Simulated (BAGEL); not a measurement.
# C2H5AlBN (SMILES B[C]1=C[NH][AlH]1): HF/6-31G(d) (density fitting with cc-pvqz-jkfit, spherical functions)

Aim: the vertical singlet–triplet gap of C2H5AlBN at HF/6-31G* (density fitting with cc-pvqz-jkfit, spherical functions), from 2 runs. 

Program for the calculation: BAGEL 1.2.2.

3 further runs of the same task are left out: 3 set aside as unsound or not needed.

### 1 The molecule

C2H5AlBN: 10 atoms, total charge 0, spin state singlet. As SMILES, `B[C]1=C[NH][AlH]1`. The shape is that of a PBE0-D4/def2-TZVP optimisation.

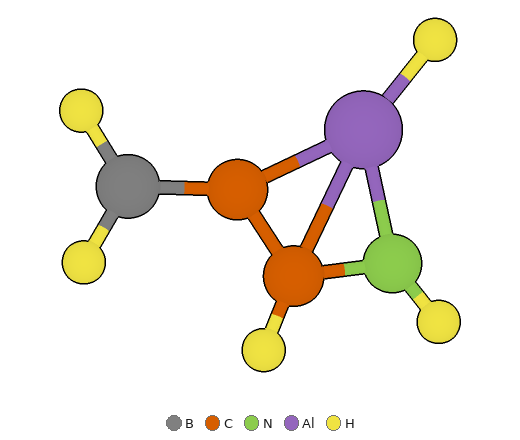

Viewed from a chosen angle; boron grey, carbon orange, nitrogen green, aluminium purple, hydrogen yellow.

### 2 The energy at HF/6-31G(d) (density fitting with cc-pvqz-jkfit, spherical functions)

Contents of input.json:

```json
{ "bagel" : [

{
  "title" : "molecule",
  "basis" : "6-31gs.json",
  "df_basis" : "cc-pvqz-jkfit",
  "angstrom" : true,
  "geometry" : [
    { "atom" : "B", "xyz" : [      -1.253000,       0.576700,      -1.418700 ] },
    { "atom" : "C", "xyz" : [      -0.143800,       0.242800,      -0.478800 ] },
    { "atom" : "C", "xyz" : [      -0.315000,      -0.471300,       0.702300 ] },
    { "atom" : "N", "xyz" : [       0.820900,      -0.673500,       1.422800 ] },
    { "atom" : "Al", "xyz" : [       1.688500,       0.264900,       0.080500 ] },
    { "atom" : "H", "xyz" : [      -2.375700,       0.217000,      -1.161700 ] },
    { "atom" : "H", "xyz" : [      -1.076200,       1.195400,      -2.432600 ] },
    { "atom" : "H", "xyz" : [      -1.273000,      -0.859200,       1.061700 ] },
    { "atom" : "H", "xyz" : [       0.792000,      -1.179400,       2.289700 ] },
    { "atom" : "H", "xyz" : [       3.218400,       0.635500,      -0.062200 ] }
  ]
},

{
  "title" : "hf",
  "charge" : 0
},

{
  "title" : "print",
  "file" : "orbitals.molden",
  "orbitals" : true
}

]}
```

The basis set 6-31G* is read from a file made from the Basis Set Exchange's data (not shown).

Launch:

```sh
$ BAGEL_NUM_THREADS=1 BAGEL input.json > input.out
```

What it wrote:

```text
* using 1 threads per process

  ===============================================================
  ===============================================================

  *** Geometry ***

  { "atom" : "B", "xyz" : [     -2.367827,      1.089805,     -2.680954 ] },
  { "atom" : "C", "xyz" : [     -0.271743,      0.458826,     -0.904801 ] },
  { "atom" : "C", "xyz" : [     -0.595264,     -0.890628,      1.327155 ] },
  { "atom" : "N", "xyz" : [      1.551276,     -1.272731,      2.688702 ] },
  { "atom" : "Al", "xyz" : [      3.190803,      0.500588,      0.152123 ] },
  { "atom" : "H", "xyz" : [     -4.489422,      0.410071,     -2.195295 ] },
  { "atom" : "H", "xyz" : [     -2.033723,      2.258979,     -4.596948 ] },
  { "atom" : "H", "xyz" : [     -2.405621,     -1.623653,      2.006322 ] },
  { "atom" : "H", "xyz" : [      1.496663,     -2.228743,      4.326906 ] },
  { "atom" : "H", "xyz" : [      6.081895,      1.200921,     -0.117541 ] },

  Number of auxiliary basis functions:      827

  Since a DF basis is specified, we compute 2- and 3-index integrals:
    o Being stored without compression. Storage requirement is 0.047 GB

  Number of basis functions:       84
  Number of electrons      :       42

    * METHOD: MOLECULE                             0.58

  *** RHF ***

  === Nuclear Repulsion ===
   179.7356329814

      * DIIS with orbital gradients will be used.

  === RHF iteration (6-31gs.json) ===
      0       -399.43096771          0.01877332           0.10
      1       -399.59441014          0.01006023           0.09
      2       -399.64377685          0.00182577           0.09
      3       -399.64606757          0.00064645           0.09
      4       -399.64630108          0.00015175           0.09
      5       -399.64632012          0.00005008           0.09
      6       -399.64632298          0.00002151           0.09
      7       -399.64632367          0.00000487           0.09
      8       -399.64632371          0.00000229           0.10
      9       -399.64632371          0.00000090           0.09
     10       -399.64632371          0.00000041           0.09
     11       -399.64632371          0.00000016           0.09
     12       -399.64632371          0.00000007           0.09
     13       -399.64632371          0.00000002           0.09
     14       -399.64632371          0.00000001           0.09
    * SCF iteration converged.

    * Permanent dipole moment:
           (   -0.768165,     0.492564,    -1.103620) a.u.

    * METHOD: HF                                   1.61

    * METHOD: PRINT                                0.01

  ===============================================================
```

It took 2.4 s on 1 thread of Intel Xeon 6975P-C (Granite Rapids), shared host; peak memory 0.18 GiB.

### 3 The triplet, same level

Contents of job.json:

```json
{ "bagel" : [

{
  "title" : "molecule",
  "basis" : "6-31gs.json",
  "df_basis" : "cc-pvqz-jkfit",
  "angstrom" : "true",
  "geometry" : [
    { "atom" : "B", "xyz" : [   -1.253000,    0.576700,   -1.418700 ] },
    { "atom" : "C", "xyz" : [   -0.143800,    0.242800,   -0.478800 ] },
    { "atom" : "C", "xyz" : [   -0.315000,   -0.471300,    0.702300 ] },
    { "atom" : "N", "xyz" : [    0.820900,   -0.673500,    1.422800 ] },
    { "atom" : "Al", "xyz" : [    1.688500,    0.264900,    0.080500 ] },
    { "atom" : "H", "xyz" : [   -2.375700,    0.217000,   -1.161700 ] },
    { "atom" : "H", "xyz" : [   -1.076200,    1.195400,   -2.432600 ] },
    { "atom" : "H", "xyz" : [   -1.273000,   -0.859200,    1.061700 ] },
    { "atom" : "H", "xyz" : [    0.792000,   -1.179400,    2.289700 ] },
    { "atom" : "H", "xyz" : [    3.218400,    0.635500,   -0.062200 ] }
  ]
},
{ "title" : "uhf", "nopen" : 2 },
{ "title" : "print", "file" : "orbitals.molden", "orbitals" : "true" }

]}
```

The basis set 6-31G* is read from a file made from the Basis Set Exchange's data (not shown).

Launch:

```sh
$ BAGEL_NUM_THREADS=1 BAGEL job.json > job.out
```

What it wrote:

```text
* using 1 threads per process

  ===============================================================
  ===============================================================

  *** Geometry ***

  { "atom" : "B", "xyz" : [     -2.367827,      1.089805,     -2.680954 ] },
  { "atom" : "C", "xyz" : [     -0.271743,      0.458826,     -0.904801 ] },
  { "atom" : "C", "xyz" : [     -0.595264,     -0.890628,      1.327155 ] },
  { "atom" : "N", "xyz" : [      1.551276,     -1.272731,      2.688702 ] },
  { "atom" : "Al", "xyz" : [      3.190803,      0.500588,      0.152123 ] },
  { "atom" : "H", "xyz" : [     -4.489422,      0.410071,     -2.195295 ] },
  { "atom" : "H", "xyz" : [     -2.033723,      2.258979,     -4.596948 ] },
  { "atom" : "H", "xyz" : [     -2.405621,     -1.623653,      2.006322 ] },
  { "atom" : "H", "xyz" : [      1.496663,     -2.228743,      4.326906 ] },
  { "atom" : "H", "xyz" : [      6.081895,      1.200921,     -0.117541 ] },

  Number of auxiliary basis functions:      827

  Since a DF basis is specified, we compute 2- and 3-index integrals:
    o Being stored without compression. Storage requirement is 0.047 GB

  Number of basis functions:       84
  Number of electrons      :       42

    * METHOD: MOLECULE                             0.59

  *** Open-shell HF ***

  === Nuclear Repulsion ===
   179.7356329814

      * DIIS with orbital gradients will be used.

  === UHF iteration (6-31gs.json) ===
      0       -399.17841993          0.04003476           0.21
      1       -399.37897083          0.02538547           0.21
      2       -399.43903471          0.01613062           0.20
      3       -399.47517777          0.00258518           0.20
      4       -399.48178288          0.00181257           0.21
      5       -399.48578725          0.00111448           0.20
      6       -399.48908142          0.00064551           0.21
      7       -399.49023358          0.00054423           0.20
      8       -399.49102336          0.00041257           0.21
      9       -399.49193868          0.00036379           0.20
     10       -399.49249039          0.00022165           0.20
     11       -399.49272248          0.00014881           0.20
     12       -399.49280767          0.00009726           0.20
     13       -399.49285294          0.00006234           0.20
     14       -399.49287026          0.00003947           0.21
     15       -399.49287387          0.00002436           0.24
     16       -399.49287540          0.00001561           0.20
     17       -399.49287637          0.00001296           0.21
     18       -399.49287678          0.00001344           0.21
     19       -399.49287662          0.00001199           0.20
     20       -399.49287630          0.00000764           0.20
     21       -399.49287630          0.00000454           0.20
     22       -399.49287633          0.00000279           0.21
     23       -399.49287635          0.00000170           0.21
     24       -399.49287636          0.00000118           0.20
     25       -399.49287636          0.00000070           0.21
     26       -399.49287636          0.00000061           0.20
     27       -399.49287636          0.00000063           0.19
     28       -399.49287636          0.00000060           0.20
     29       -399.49287636          0.00000046           0.19
     30       -399.49287636          0.00000024           0.20
     31       -399.49287636          0.00000017           0.20
     32       -399.49287636          0.00000011           0.19
     33       -399.49287636          0.00000008           0.20
     34       -399.49287636          0.00000005           0.20
     35       -399.49287636          0.00000005           0.20
     36       -399.49287636          0.00000004           0.21
     37       -399.49287636          0.00000004           0.20
     38       -399.49287636          0.00000004           0.20
     39       -399.49287636          0.00000003           0.21
     40       -399.49287636          0.00000002           0.20
     41       -399.49287636          0.00000002           0.20
     42       -399.49287636          0.00000002           0.21
     43       -399.49287636          0.00000001           0.21
    * SCF iteration converged.

    * S^2 (UHF) is 2.0469

    * Permanent dipole moment:
           (    0.257130,     0.375739,    -0.567309) a.u.

    * METHOD: UHF                                  9.20

    * METHOD: PRINT                                0.01

  ===============================================================
```

It took 10 s on 1 thread of Intel Xeon 6975P-C (Granite Rapids), shared host; peak memory 0.18 GiB.

### 4 What came out

At HF/6-31G* (density fitting with cc-pvqz-jkfit, spherical functions):

| quantity | value |
| --- | --- |
| singlet: total energy | -399.64632 Eh |
| singlet: dipole moment | 3.64 D |
| singlet: HOMO energy | -8.22 eV |
| singlet: LUMO energy | 1.60 eV |
| singlet: HOMO–LUMO gap | 9.82 eV |
| triplet: total energy | -399.49288 Eh |
| triplet: dipole moment | 1.85 D |
| triplet: ⟨S²⟩ | 2.047 |
| vertical energy of the triplet above the singlet | 4.176 eV |

What this shows: At this shape the triplet lies 4.18 eV (96 kcal/mol) above the singlet.
